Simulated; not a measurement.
# AlN in GaN: predicting the transmission of holes through a thicker layer

Set-up. Plane waves with PAW datasets, PBE. A layer of AlN (zinc blende 111) is set into GaN (zinc blende 111), which serves as both leads, on a net of side 3.217 Å (strains of 0.0 % for the lead and +3.4 % for the layer, against typed lattice constants near PBE's), with spacings from relaxations of each crystal; the joins are as laid, not relaxed. T is the transmission of one spin for holes 0.15 eV into the lead's valence band (from the first grid energy with a channel), at the zone centre across the current, summed over the channels open there; d is the cell's length less the lead's stretch. The valence offset, layer less lead, is −0.75 eV between the band edges, whatever their valley.

The runs shown:

```
stack (planes)  d (Å)      T
GaN 14 / AlN 2   2.54  0.925
GaN 14 / AlN 4   5.05  0.457
GaN 14 / AlN 6   7.57  0.216
GaN 14 / AlN 8  10.08  0.094
```

Task: A further stack, GaN 14 / AlN 10, has d = 12.59 Å. Fit T ∝ exp(−βd) to the rows shown and predict its T.

Working: Take y = ln T: −0.08, −0.78, −1.53 and −2.36. The means are d = 6.31 Å and y = −1.19; Σ(Δd Δy) = −9.56 and Σ(Δd)² = 31.60, so the slope is −0.303 Å⁻¹ (β = 0.303 Å⁻¹). At d = 12.59 Å, y = −1.19 − 0.303 × 6.28 = −3.09, or T = 0.0455.

**The withheld run.** The run gave T = 0.0393. The prediction is 1.16 times that, too high by 16 %.

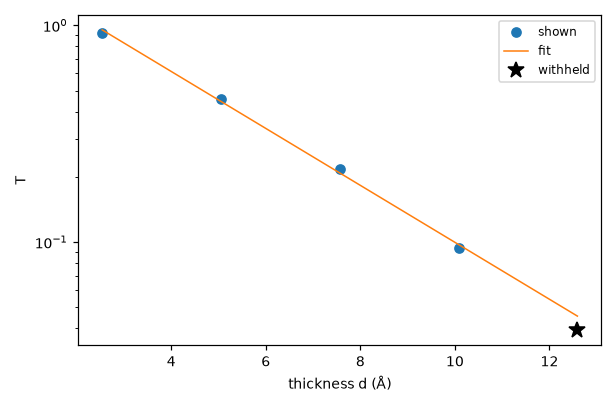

Fit and withheld run.

**Limits.** The energy is tied to a grid of 0.06 eV, and to each cell's own Fermi level, so its depth in the band drifts by up to a step between stacks, which bends ln T. Semilocal functionals make gaps too small, often by an eV or more, which enters masses, offsets and β. No spin-orbit coupling. Series are chosen for lead steps under 40 meV (30 for wells), a barrier that blocks and a steady trend in the rows shown; the data set holds 236 series of this kind, and not all pass.

Measured cost of this study's runs, whether or not they are used above (PBE), all on 4 threads of Intel Xeon Platinum 8488C (Sapphire Rapids), shared host:

| run | formula | atoms | k-mesh | cutoff | runs | wall time |
| --- | --- | --- | --- | --- | --- | --- |
| cell relaxation | GaN | 6 | 8×8×4 | 420 eV | 1 | 2.8 s |
| SCF and bands | GaN | 6 | 12×12×4 | 420 eV | 1 | 4.7 s |
| cell relaxation | AlN | 6 | 8×8×4 | 420 eV | 1 | 4 s |
| SCF and bands | AlN | 6 | 12×12×4 | 420 eV | 1 | 3.2 s |
| SCF and transmission | AlGa7N8 | 16 | 12×12×1 | 420 eV | 1 | 13 s |
| SCF and transmission | Al2Ga7N9 | 18 | 12×12×1 | 420 eV | 1 | 8.4 s |
| SCF and transmission | Al3Ga7N10 | 20 | 12×12×1 | 420 eV | 1 | 21 s |
| SCF and transmission | Al4Ga7N11 | 22 | 12×12×1 | 420 eV | 1 | 26 s |
| SCF, transmission and DOS | Al5Ga7N12 | 24 | 12×12×1 | 420 eV | 2 | 14 to 15 s each |
| align-bands (post-processing) | Al5Ga7N12 | 24 | – | – | 1 | 0.08 s |
| relaxation of atoms | Al5Ga7N12 | 24 | 12×12×1 | 420 eV | 1 | 23 s |

[Logs are printed without paths, hosts, clocks, repeated set-up lines and the standing remarks that a program may print on its own settings, such as how far it seeks lower states.]
